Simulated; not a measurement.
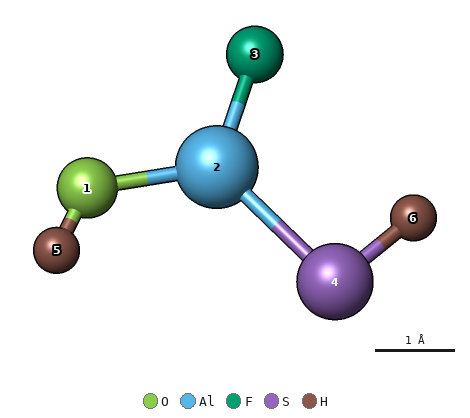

The structure (ball-and-stick view, seen at a tilt; atoms are numbered from 1 in the order of the input). Sticks mark near contacts. Bond lengths as drawn: Al–F 1.64 Å, Al–O 1.68 Å, Al–S 2.17 Å, H–O 0.95 Å and H–S 1.34 Å.

# AlH₂SOF: single-point calculation

System: AlH₂SOF, SMILES [OH][Al]([F])[SH].
Method: B3LYP/6-31G*, RKS.

The geometry comes from this level: PBE0-D4/def2-TZVP.

**What the program printed**
```
Functional definition: B3LYP
  name "B3LYP"
  parameter a0 = 0.2
  parameter ax = 0.72
  parameter ac = 0.81
  exchange = (1 - a0 - ax)*slater_x + ax*b88_x + a0*exact_x
  correlation = (1 - ac)*vwn_rpa_c + ac*lyp_c
1415 factors; integrals over basis functions are off by at most 3.1e-9 eV
mean field evaluation 1: about -22225.9715 eV, gradient 6.5e1 eV
mean field evaluation 2: about -22206.9261 eV, gradient 1.2e2 eV
mean field evaluation 4: about -22233.0693 eV, gradient 6.5e0 eV
mean field evaluation 8: about -22233.2350 eV, gradient 5.6e-1 eV
mean field evaluation 16: about -22233.2358 eV, gradient 4.5e-5 eV
mean field -22233.23580082 eV, -817.0563454515 hartree, gradient 6.4e-9 eV, S^2 0.000000; 0 other end points of the search recorded, 0 dependent functions left out
reference -22233.23583903 eV, -817.0563468558 hartree; 24, 24 occupied and 48, 48 virtual orbitals, 1415 factors
Total energy: -22233.23583903 eV, -817.0563468558 hartree
```

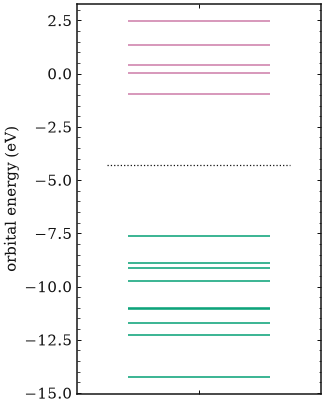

Orbital energies near the frontier; the dotted line parts filled from empty levels, and levels within 0.02 eV of each other stand side by side. Highest filled −7.62 eV, lowest empty −0.95 eV, 6.67 eV apart.

This output came from the following input.

**The input**
```yaml
crystal:
  periodic: [false, false, false]
  atoms:
    - {symbol: O, position_ang: [1.399600, -0.456300, -1.028900]}
    - {symbol: Al, position_ang: [0.238600, -0.260800, 0.168100]}
    - {symbol: F, position_ang: [0.421300, -1.101000, 1.565700]}
    - {symbol: S, position_ang: [-1.478600, 1.043100, -0.050300]}
    - {symbol: H, position_ang: [1.392200, -0.019300, -1.877900]}
    - {symbol: H, position_ang: [-1.931000, 0.730400, 1.177100]}
basis:
  gaussian:
    orbitals: "6-31G*"
hamiltonian:
  xc: {name: B3LYP}
accuracy: high
output: {orbitals: {seedname: orbitals}}
```

Run as:
```bash
dft run job.yaml --threads 1 --pin off --max-ram 2610MiB --events-out events.jsonl --progress --plain --runs-dir runs
```

**Results in brief**

```json
{"quantity": "outcome", "value": "converged"}
{"quantity": "total energy", "value": "−817.056347 hartree"}
{"quantity": "basis functions", "value": "72"}
{"quantity": "SCF solution under orbital rotations", "value": "stable"}
{"quantity": "HOMO", "value": "−7.62 eV"}
{"quantity": "LUMO", "value": "−0.95 eV"}
{"quantity": "hardware", "value": "1 thread of AMD EPYC (Zen 5), 16 GiB of memory available, shared host"}
{"quantity": "wall time", "value": "1.9 s"}
{"quantity": "peak memory", "value": "0.23 GiB"}
```
